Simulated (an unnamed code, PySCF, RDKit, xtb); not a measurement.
# Solving CH6FKSi2, step by step, part 2 of 3

Task: start from the formula CH6FKSi2, draw up candidate structures, narrow them down in stages, and characterise the one that lies lowest at 298.15 K.

xtb, the unnamed code and PySCF; isolated molecules. The steps go on from the part before.

## (6) Relaxing the best candidates

6 candidates are relaxed at PBE0-D3(BJ)/def2-SVP (chosen among the lowest in one piece). The first, c623:

File input.yaml:

```yaml
crystal:
  periodic: [false, false, false]
  atoms:
    - {symbol: C, position_ang: [-0.767549, 1.085770, 1.387939]}
    - {symbol: F, position_ang: [0.986318, -1.056170, 1.205037]}
    - {symbol: K, position_ang: [2.662775, 0.423647, -1.996237]}
    - {symbol: Si, position_ang: [-0.542058, -0.667826, 0.695931]}
    - {symbol: Si, position_ang: [-0.276399, -0.632294, -1.562302]}
    - {symbol: H, position_ang: [-1.791679, 1.423127, 1.264544]}
    - {symbol: H, position_ang: [-0.517378, -2.030816, -2.011569]}
    - {symbol: H, position_ang: [-0.529967, 1.131035, 2.446664]}
    - {symbol: H, position_ang: [-0.124201, 1.800393, 0.877644]}
    - {symbol: H, position_ang: [-1.307877, -1.542806, 1.594570]}
    - {symbol: H, position_ang: [-1.497036, 0.014729, -2.113251]}
basis:
  gaussian:
    orbitals: def2-SVP
hamiltonian:
  xc: pbe0
  dispersion: d3bj
scf:
  lower_state_search: "off"
relax:
  f_tol: 0.003
```

Command:

```console
$ dft run input.yaml --threads 2 --pin off --max-ram 4350MiB --events-out events.jsonl --progress --plain --runs-dir runs
```

Output:

```text
Warning: RAYON_NUM_THREADS=2 ignored (pool sized by the plan → 2); use --threads N
The last accepted step is kept in runs//last_step.txt (removed where the run ends without a failure and the disk answers)
Functional definition: PBE0
  name "PBE0"
  parameter a = 0.25
  parameter kappa = 0.804
  parameter beta = 0.06672455060314922
  exchange = (1 - a)*pbe_x(kappa = kappa, mu = beta*pi^2/3) + a*exact_x
  correlation = pbe_c(beta = beta)
these checks for a lower state are left out or cut short: stability, starts, cluster_reference, orbital_swaps, neighbouring_geometries, increment
1226 factors; integrals over basis functions are off by at most 3.4e-4 eV
mean field evaluation 1: about -35902.5631 eV, gradient 4.9e1 eV
mean field evaluation 2: about -35901.2791 eV, gradient 5.6e1 eV
mean field evaluation 4: about -35908.1553 eV, gradient 2.2e0 eV
mean field evaluation 8: about -35908.1748 eV, gradient 7.4e-2 eV
mean field evaluation 16: about -35908.1748 eV, gradient 1.7e-5 eV
mean field -35908.17480588 eV, -1319.6010846809 hartree, gradient 1.8e-6 eV, S^2 0.000000; 0 other end points of the search recorded, 0 dependent functions left out
the calculation of the forces begins
reference -35908.17488924 eV, -1319.6010877444 hartree; 34, 34 occupied and 84, 84 virtual orbitals, 1226 factors
relax step   1: F+E_penalty+E_count = -35908.41660435 eV  Δ(F+E_penalty+E_count) = +0.000e0 eV  max|allowed force component| = 8.256e-1 eV/Å  Δτ_max = 0.0000 Å  (16 SCF iters, accepted)
these checks for a lower state are left out or cut short: stability, starts, cluster_reference, orbital_swaps, neighbouring_geometries, increment
1226 factors; integrals over basis functions are off by at most 3.7e-4 eV
mean field -35908.33068582 eV, -1319.6068131632 hartree, gradient 1.1e-6 eV, S^2 0.000000; 0 other end points of the search recorded, 0 dependent functions left out
the calculation of the forces begins
reference -35908.33076354 eV, -1319.6068160194 hartree; 34, 34 occupied and 84, 84 virtual orbitals, 1226 factors
relax step   2: F+E_penalty+E_count = -35908.57236783 eV  Δ(F+E_penalty+E_count) = -1.558e-1 eV  max|allowed force component| = 5.288e-1 eV/Å  Δτ_max = 0.1579 Å  (19 SCF iters, accepted)
these checks for a lower state are left out or cut short: stability, starts, cluster_reference, orbital_swaps, neighbouring_geometries, increment
1226 factors; integrals over basis functions are off by at most 3.7e-4 eV
mean field evaluation 32: about -35908.3892 eV, gradient 2.9e-6 eV
mean field -35908.38919698 eV, -1319.6089634087 hartree, gradient 2.9e-6 eV, S^2 0.000000; 0 other end points of the search recorded, 0 dependent functions left out
the calculation of the forces begins
reference -35908.38927167 eV, -1319.6089661533 hartree; 34, 34 occupied and 84, 84 virtual orbitals, 1226 factors
relax step   3: F+E_penalty+E_count = -35908.63226517 eV  Δ(F+E_penalty+E_count) = -5.990e-2 eV  max|allowed force component| = 2.101e-1 eV/Å  Δτ_max = 0.1334 Å  (17 SCF iters, accepted)
[... from here on, the SCF cycles and remarks between the steps are left out ...]
relax step   4: F+E_penalty+E_count = -35908.69822245 eV  Δ(F+E_penalty+E_count) = -6.596e-2 eV  max|allowed force component| = 2.149e-1 eV/Å  Δτ_max = 0.1953 Å  (18 SCF iters, accepted)
relax step   5: F+E_penalty+E_count = -35908.77145297 eV  Δ(F+E_penalty+E_count) = -7.323e-2 eV  max|allowed force component| = 2.911e-1 eV/Å  Δτ_max = 0.1946 Å  (18 SCF iters, accepted)
relax step   6: F+E_penalty+E_count = -35908.85428276 eV  Δ(F+E_penalty+E_count) = -8.283e-2 eV  max|allowed force component| = 2.997e-1 eV/Å  Δτ_max = 0.1941 Å  (18 SCF iters, accepted)
relax step   7: F+E_penalty+E_count = -35908.90704561 eV  Δ(F+E_penalty+E_count) = -5.276e-2 eV  max|allowed force component| = 1.651e-1 eV/Å  Δτ_max = 0.1995 Å  (18 SCF iters, accepted)
relax step   8: F+E_penalty+E_count = -35908.77811628 eV  Δ(F+E_penalty+E_count) = +1.289e-1 eV  max|allowed force component| = 9.172e-1 eV/Å  Δτ_max = 0.2000 Å  (19 SCF iters, rejected (line search))
relax step   9: F+E_penalty+E_count = -35908.91853312 eV  Δ(F+E_penalty+E_count) = -1.149e-2 eV  max|allowed force component| = 8.169e-2 eV/Å  Δτ_max = 0.0765 Å  (19 SCF iters, accepted)
relax step  10: F+E_penalty+E_count = -35908.92366782 eV  Δ(F+E_penalty+E_count) = -5.135e-3 eV  max|allowed force component| = 9.099e-2 eV/Å  Δτ_max = 0.0688 Å  (18 SCF iters, accepted)
relax step  11: F+E_penalty+E_count = -35908.93063720 eV  Δ(F+E_penalty+E_count) = -6.969e-3 eV  max|allowed force component| = 1.193e-1 eV/Å  Δτ_max = 0.1343 Å  (18 SCF iters, accepted)
relax step  12: F+E_penalty+E_count = -35908.93419668 eV  Δ(F+E_penalty+E_count) = -3.559e-3 eV  max|allowed force component| = 1.619e-1 eV/Å  Δτ_max = 0.0838 Å  (19 SCF iters, accepted)
relax step  13: F+E_penalty+E_count = -35908.93776007 eV  Δ(F+E_penalty+E_count) = -3.563e-3 eV  max|allowed force component| = 1.559e-1 eV/Å  Δτ_max = 0.0572 Å  (18 SCF iters, accepted)
relax step  14: F+E_penalty+E_count = -35908.94055276 eV  Δ(F+E_penalty+E_count) = -2.793e-3 eV  max|allowed force component| = 8.051e-2 eV/Å  Δτ_max = 0.0797 Å  (19 SCF iters, accepted)
relax step  15: F+E_penalty+E_count = -35908.94183643 eV  Δ(F+E_penalty+E_count) = -1.284e-3 eV  max|allowed force component| = 5.541e-2 eV/Å  Δτ_max = 0.0900 Å  (19 SCF iters, accepted)
relax step  16: F+E_penalty+E_count = -35908.94274057 eV  Δ(F+E_penalty+E_count) = -9.041e-4 eV  max|allowed force component| = 5.217e-2 eV/Å  Δτ_max = 0.0296 Å  (19 SCF iters, accepted)
relax step  17: F+E_penalty+E_count = -35908.94303474 eV  Δ(F+E_penalty+E_count) = -2.942e-4 eV  max|allowed force component| = 2.878e-2 eV/Å  Δτ_max = 0.0119 Å  (13 SCF iters, accepted)
relax step  18: F+E_penalty+E_count = -35908.94316207 eV  Δ(F+E_penalty+E_count) = -1.273e-4 eV  max|allowed force component| = 2.321e-2 eV/Å  Δτ_max = 0.0139 Å  (14 SCF iters, accepted)
relax step  19: F+E_penalty+E_count = -35908.94320066 eV  Δ(F+E_penalty+E_count) = -3.859e-5 eV  max|allowed force component| = 1.880e-2 eV/Å  Δτ_max = 0.0106 Å  (14 SCF iters, accepted)
relax step  20: F+E_penalty+E_count = -35908.94321492 eV  Δ(F+E_penalty+E_count) = -1.426e-5 eV  max|allowed force component| = 1.510e-2 eV/Å  Δτ_max = 0.0077 Å  (13 SCF iters, accepted)
relax step  21: F+E_penalty+E_count = -35908.94322203 eV  Δ(F+E_penalty+E_count) = -7.108e-6 eV  max|allowed force component| = 1.134e-2 eV/Å  Δτ_max = 0.0036 Å  (14 SCF iters, accepted)
relax step  22: F+E_penalty+E_count = -35908.94322708 eV  Δ(F+E_penalty+E_count) = -5.050e-6 eV  max|allowed force component| = 7.095e-3 eV/Å  Δτ_max = 0.0017 Å  (12 SCF iters, accepted)
these checks for a lower state are left out or cut short: stability, starts, cluster_reference, orbital_swaps, neighbouring_geometries, increment
1227 factors; integrals over basis functions are off by at most 4.9e-4 eV
mean field -35908.69734425 eV, -1319.6202876120 hartree, gradient 1.7e-6 eV, S^2 0.000000; 0 other end points of the search recorded, 0 dependent functions left out
the calculation of the forces begins
reference -35908.69741249 eV, -1319.6202901196 hartree; 34, 34 occupied and 84, 84 virtual orbitals, 1227 factors
relax step  23: F+E_penalty+E_count = -35908.94322833 eV  Δ(F+E_penalty+E_count) = -1.258e-6 eV  max|allowed force component| = 2.374e-3 eV/Å  Δτ_max = 0.0015 Å  (12 SCF iters, accepted)
Total energy: -35908.94329657 eV, -1319.6293261930 hartree
Atom 0 at    -0.932771     1.058609     1.364071 Å, force    -0.000532    -0.000615     0.000222 eV/Å
Atom 1 at     1.437908    -0.360471     0.873061 Å, force     0.000212    -0.000429     0.000458 eV/Å
Atom 2 at     2.802980    -0.542007    -1.228460 Å, force    -0.001143    -0.000022     0.000240 eV/Å
Atom 3 at    -0.246490    -0.488829     0.545965 Å, force     0.002075     0.002374    -0.000607 eV/Å
Atom 4 at    -0.339929    -0.702633    -1.786227 Å, force    -0.000124    -0.000453     0.001050 eV/Å
Atom 5 at    -2.032769     1.002494     1.386184 Å, force    -0.000340     0.000020     0.000029 eV/Å
Atom 6 at    -1.248824    -1.910957    -1.888067 Å, force    -0.000378    -0.000234    -0.001431 eV/Å
Atom 7 at    -0.569916     1.171894     2.397770 Å, force     0.000056    -0.000295     0.000747 eV/Å
Atom 8 at    -0.660056     1.959608     0.792734 Å, force     0.000358     0.000231    -0.000655 eV/Å
Atom 9 at    -0.606233    -1.668321     1.405960 Å, force    -0.000262     0.000257    -0.000535 eV/Å
Atom 10 at    -1.308951     0.429402    -2.074021 Å, force     0.000077    -0.000834     0.000481 eV/Å
Dipole moment:     1.735792     0.154824     0.036585 e Å
Checks for a lower state left out: stability, starts, cluster_reference, orbital_swaps, neighbouring_geometries, increment
```

It took 76 s on 2 threads of Arm Neoverse V1, shared host; peak memory 0.26 GiB.

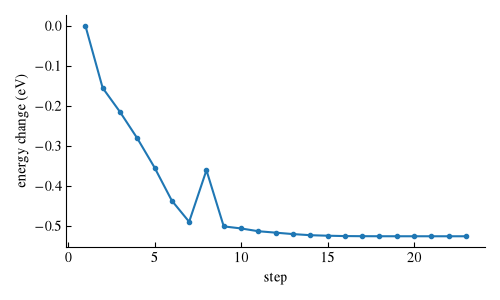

Energy along the run, all evaluated steps.

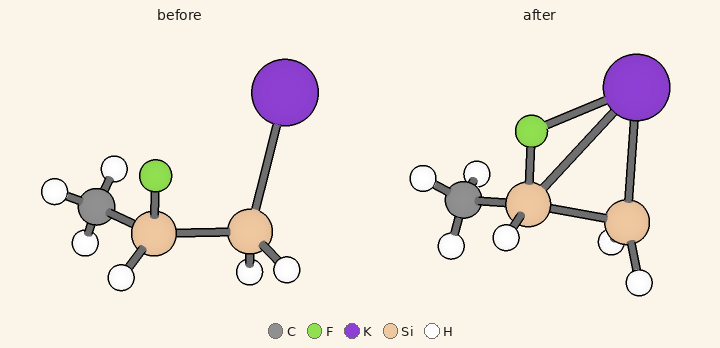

Before and after, at one scale.

After the run. Bond lengths: F2–K3 2.513 Å, C1–Si4 1.880 Å, F2–Si4 1.721 Å, K3–Si5 3.196 Å, Si4–Si5 2.344 Å, C1–H6 1.102 Å, Si5–H7 1.515 Å, C1–H8 1.101 Å, C1–H9 1.101 Å, Si4–H10 1.503 Å, Si5–H11 1.518 Å. Some angles: F2–K3–Si5 67.4°, K3–F2–Si4 111.6°, C1–Si4–F2 102.3°, C1–Si4–Si5 119.6°, F2–Si4–Si5 103.6°, K3–Si5–Si4 77.4°, C1–Si4–H10 108.0°, F2–Si4–H10 100.6°, Si5–Si4–H10 119.2°, Si4–C1–H6 109.3°.

## (7) The relaxed candidates

| label | spin | r2SCAN-D4/def2-SVP (kcal/mol) | PBE0-D3(BJ)/def2-SVP, relaxed (kcal/mol) | time | note |
| --- | --- | --- | --- | --- | --- |
| c623 | singlet | 0.0 | 0.0 | 76 s | rearranged to [CH3][SiH]1[F][K][SiH2]1 ‡ |
| c450a | singlet | 4.1 | 7.0 | 87 s | rearranged to [F]1[SiH2][CH]2[SiH3][K]12 ‡ |
| c758a | singlet | 6.3 | 10.1 | 59 s | rearranged to [CH2]1[SiH2][F][K][SiH2]1 ‡ |
| c450b | singlet | 7.3 | 15.9 | 61 s | rearranged to [F][SiH]1[H][K]2[H][SiH2][CH]12 ‡ |
| c507a | singlet | 9.6 | 16.5 | 79 s | rearranged to [CH3][SiH]1[K][SiH2]1[F] ‡ |
| c491ar | singlet | 3.3 | 17.5 | 36 s |  |

‡ marks the bonded skeleton alone, with all bonds drawn single: no Lewis structure was assigned that passes a check against the bond lengths.

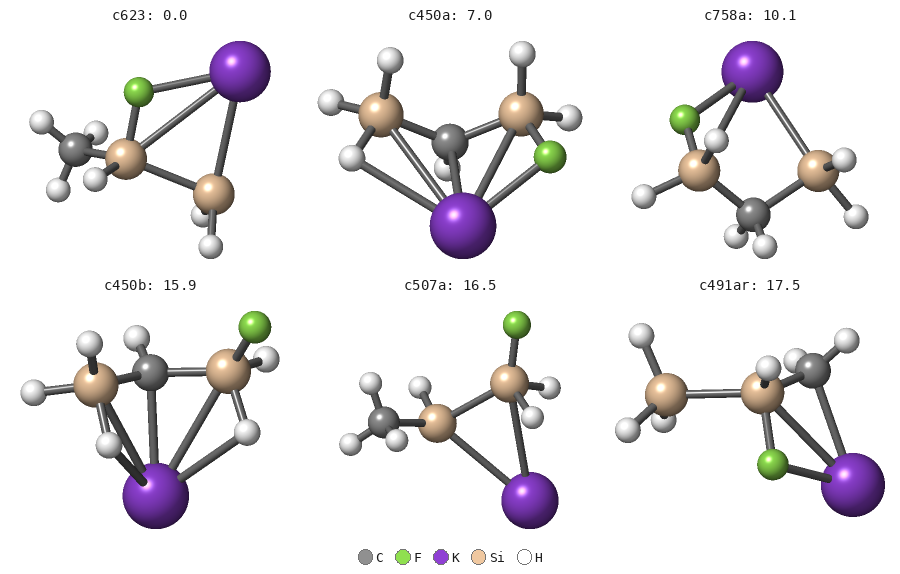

The relaxed structures, with energies at PBE0-D3(BJ)/def2-SVP in kcal/mol.

## (8) Are they minima? Harmonic frequencies

The lowest few in one piece go on as finalists (c450b, c507a, c491ar drop out). Harmonic vibrations at PBE0-D3(BJ)/def2-SVP test each finalist and give the zero-point energy and the thermal terms. The first, c623:

File input.yaml:

```yaml
crystal:
  periodic: [false, false, false]
  atoms:
    - {symbol: C, position_ang: [-0.932771, 1.058609, 1.364071]}
    - {symbol: F, position_ang: [1.437908, -0.360471, 0.873061]}
    - {symbol: K, position_ang: [2.802980, -0.542007, -1.228460]}
    - {symbol: Si, position_ang: [-0.246490, -0.488829, 0.545965]}
    - {symbol: Si, position_ang: [-0.339929, -0.702633, -1.786227]}
    - {symbol: H, position_ang: [-2.032769, 1.002494, 1.386184]}
    - {symbol: H, position_ang: [-1.248824, -1.910957, -1.888067]}
    - {symbol: H, position_ang: [-0.569916, 1.171894, 2.397770]}
    - {symbol: H, position_ang: [-0.660056, 1.959608, 0.792734]}
    - {symbol: H, position_ang: [-0.606233, -1.668321, 1.405960]}
    - {symbol: H, position_ang: [-1.308951, 0.429402, -2.074021]}
basis:
  gaussian: {orbitals: def2-SVP}
total_charge: 0
hamiltonian: {xc: {name: PBE0}, dispersion: d3bj}
scf: {lower_state_search: off}
phonons: {}
```

Command:

```console
$ dft run input.yaml --threads 2 --pin off --max-ram 4350MiB --events-out events.jsonl --progress --plain --runs-dir runs
```

Output, shortened:

```text
Warning: RAYON_NUM_THREADS=2 ignored (pool sized by the plan → 2); use --threads N
[... 2 set-up lines as earlier in the session ...]
[...]
1232 factors; integrals over basis functions are off by at most 4.5e-4 eV
[...]
mean field -35908.69737932 eV, -1319.6202889007 hartree, gradient 4.6e-6 eV, S^2 0.000000; 0 other end points of the search recorded, 0 dependent functions left out
[...]
Atom 10 at    -1.308951     0.429402    -2.074021 Å, force     0.000112    -0.000773     0.000530 eV/Å
Dipole moment:     1.735798     0.154820     0.036581 e Å
Vibrations: 35.60 138.60 151.72 159.85 172.07 176.25 239.94 274.55 400.73 515.77 545.71 653.56 683.30 729.09 758.67 835.71 887.38 920.69 1252.74 1423.38 1427.36 2103.09 2115.14 2174.36 3052.59 3159.69 3161.23 cm⁻¹, zero-point energy 1.745002 eV
Checks for a lower state left out: stability, starts, cluster_reference, orbital_swaps, neighbouring_geometries, increment
```

Wall time 3.1 min (2 threads of Arm Neoverse V1, shared host); peak memory 0.26 GiB.

## (9) Thermal terms of the finalists

At 298.15 K and 1 atm, ideal gas, rigid rotor and harmonic oscillator:

| label | SMILES | spin | point group | lowest mode (cm⁻¹) | zero-point (kcal/mol) | G − E (kcal/mol) |
| --- | --- | --- | --- | --- | --- | --- |
| c623 | [CH3][SiH]1[F][K][SiH2]1 ‡ | singlet | C1 | 36 | 40.2 | 17.9 |
| c450a | [F]1[SiH2][CH]2[SiH3][K]12 ‡ | singlet | C1 | 80 | 37.7 | 15.8 |
| c758a | [CH2]1[SiH2][F][K][SiH2]1 ‡ | singlet | C1 | 57 | 39.3 | 17.4 |

Chiral structures get −RT ln 2 for their mirror image.

‡ marks the bonded skeleton alone, with all bonds drawn single: no Lewis structure was assigned that passes a check against the bond lengths.

## (10) Last filter: a higher level

Single points at CCSD(T)/def2-SVP + MP2/def2-TZVPP - MP2/def2-SVP on the refined geometries decide the order.

c623, CCSD(T)/def2-SVP:

Changes to input.yaml since step 8:

```diff
@@ -15,6 +15,6 @@
 basis:
-  gaussian: {orbitals: def2-SVP}
-total_charge: 0
-hamiltonian: {xc: {name: PBE0}, dispersion: d3bj}
-scf: {lower_state_search: off}
-phonons: {}
+  gaussian:
+    orbitals: def2-SVP
+correlation:
+  method: ccsd_t
+  frozen_orbitals: {H: 0, C: 1, K: 5, Si: 5, F: 1}
```

Command:

```console
$ dft run input.yaml --threads 2 --pin off --max-ram 4350MiB --events-out events.jsonl --progress --plain --runs-dir runs
```

Output, shortened:

```text
Warning: RAYON_NUM_THREADS=2 ignored (pool sized by the plan → 2); use --threads N
Functional definition: HF
  name "HF"
[...]
1149 factors; integrals over basis functions are off by at most 1.2e-3 eV
[...]
mean field -35851.70660292 eV, -1317.5259164977 hartree, gradient 3.4e-6 eV, S^2 0.000000; 0 other end points of the search recorded, 0 dependent functions left out
17 core orbitals not correlated: weight in the atoms' cores, before any rotation towards them, 1.000 or more for the frozen orbitals, at most 0.000 for the correlated occupied ones
reference -35851.70660292 eV, -1317.5259164977 hartree; 17, 17 occupied and 84, 84 virtual orbitals, 1149 factors
second order -15.89462325 eV of doubles, -0.00000000 eV of singles
cycle   1  -16.91640727 eV  change    -1.0e0 eV  update   9.9e-2
[...]
cycle   9  -17.46526367 eV  change   -2.0e-5 eV  update   3.6e-5
perturbative correction -0.40759952 eV, -0.0149790062 hartree
Total energy: -35869.57946611 eV, -1318.1827321054 hartree
```

Run time: 15 s. Hardware: 2 threads of Arm Neoverse V1, shared host; peak memory 0.58 GiB.

## (11) c623 at MP2/def2-TZVPP

File input.yaml:

```yaml
crystal:
  periodic: [false, false, false]
  atoms:
    - symbol: C
      position_ang: [-0.932771, 1.058609, 1.364071]
    - symbol: F
      position_ang: [1.437908, -0.360471, 0.873061]
    - symbol: K
      position_ang: [2.802980, -0.542007, -1.228460]
    - symbol: Si
      position_ang: [-0.246490, -0.488829, 0.545965]
    - symbol: Si
      position_ang: [-0.339929, -0.702633, -1.786227]
    - symbol: H
      position_ang: [-2.032769, 1.002494, 1.386184]
    - symbol: H
      position_ang: [-1.248824, -1.910957, -1.888067]
    - symbol: H
      position_ang: [-0.569916, 1.171894, 2.397770]
    - symbol: H
      position_ang: [-0.660056, 1.959608, 0.792734]
    - symbol: H
      position_ang: [-0.606233, -1.668321, 1.405960]
    - symbol: H
      position_ang: [-1.308951, 0.429402, -2.074021]
basis:
  gaussian:
    orbitals: def2-TZVPP
correlation:
  method: mp2
  frozen_orbitals: {H: 0, C: 1, K: 5, Si: 5, F: 1}
```

Command:

```console
$ dft run input.yaml --threads 2 --pin off --max-ram 4350MiB --events-out events.jsonl --progress --plain --runs-dir runs
```

Output, shortened:

```text
Warning: RAYON_NUM_THREADS=2 ignored (pool sized by the plan → 2); use --threads N
[... 2 set-up lines as earlier in the session ...]
[...]
1656 factors; integrals over basis functions are off by at most 1.2e-3 eV
[...]
mean field -35863.93457692 eV, -1317.9752862539 hartree, gradient 1.7e-6 eV, S^2 0.000000; 0 other end points of the search recorded, 0 dependent functions left out
17 core orbitals not correlated: weight in the atoms' cores, before any rotation towards them, 1.000 or more for the frozen orbitals, at most 0.000 for the correlated occupied ones
reference -35863.93457692 eV, -1317.9752862539 hartree; 17, 17 occupied and 229, 229 virtual orbitals, 1656 factors
second order -23.16545581 eV of doubles, -0.00000000 eV of singles
Total energy: -35887.10003274 eV, -1318.8266010530 hartree
```

Wall time 9 s (2 threads of Arm Neoverse V1, shared host); peak memory 0.71 GiB.

## (12) c450a at CCSD(T)/def2-SVP

File input.yaml:

```yaml
crystal:
  periodic: [false, false, false]
  atoms:
    - {symbol: C, position_ang: [0.384404, -1.080065, 0.133151]}
    - {symbol: F, position_ang: [-0.096025, 1.486399, 1.254287]}
    - {symbol: K, position_ang: [-1.438788, 0.905658, -0.809127]}
    - {symbol: Si, position_ang: [0.886027, 0.081198, 1.378502]}
    - {symbol: Si, position_ang: [1.169105, -1.190874, -1.495603]}
    - {symbol: H, position_ang: [2.238840, 0.700309, 1.217155]}
    - {symbol: H, position_ang: [0.658855, -0.321474, 2.801129]}
    - {symbol: H, position_ang: [-0.214730, -1.941087, 0.461852]}
    - {symbol: H, position_ang: [0.291708, -0.638620, -2.635868]}
    - {symbol: H, position_ang: [1.515874, -2.564166, -1.995976]}
    - {symbol: H, position_ang: [2.392603, -0.322127, -1.601668]}
basis:
  gaussian:
    orbitals: def2-SVP
correlation:
  method: ccsd_t
  frozen_orbitals: {H: 0, C: 1, K: 5, Si: 5, F: 1}
```

Command:

```console
$ dft run input.yaml --threads 2 --pin off --max-ram 4350MiB --events-out events.jsonl --progress --plain --runs-dir runs
```

Output, shortened:

```text
Warning: RAYON_NUM_THREADS=2 ignored (pool sized by the plan → 2); use --threads N
[... 2 set-up lines as earlier in the session ...]
[...]
1142 factors; integrals over basis functions are off by at most 1.1e-3 eV
[...]
mean field -35851.64622376 eV, -1317.5236976046 hartree, gradient 4.7e-6 eV, S^2 0.000000; 0 other end points of the search recorded, 0 dependent functions left out
17 core orbitals not correlated: weight in the atoms' cores, before any rotation towards them, 1.000 or more for the frozen orbitals, at most 0.000 for the correlated occupied ones
reference -35851.64622376 eV, -1317.5236976046 hartree; 17, 17 occupied and 84, 84 virtual orbitals, 1142 factors
second order -15.94187991 eV of doubles, -0.00000000 eV of singles
cycle   1  -16.82177951 eV  change   -8.8e-1 eV  update   9.9e-2
[...]
cycle  10  -17.38083747 eV  change   -7.2e-6 eV  update   2.3e-5
perturbative correction -0.41204450 eV, -0.0151423560 hartree
Total energy: -35869.43910573 eV, -1318.1775739565 hartree
```

Wall time 15 s (2 threads of Arm Neoverse V1, shared host); peak memory 0.58 GiB.

(Continued in part 3 of 3.)
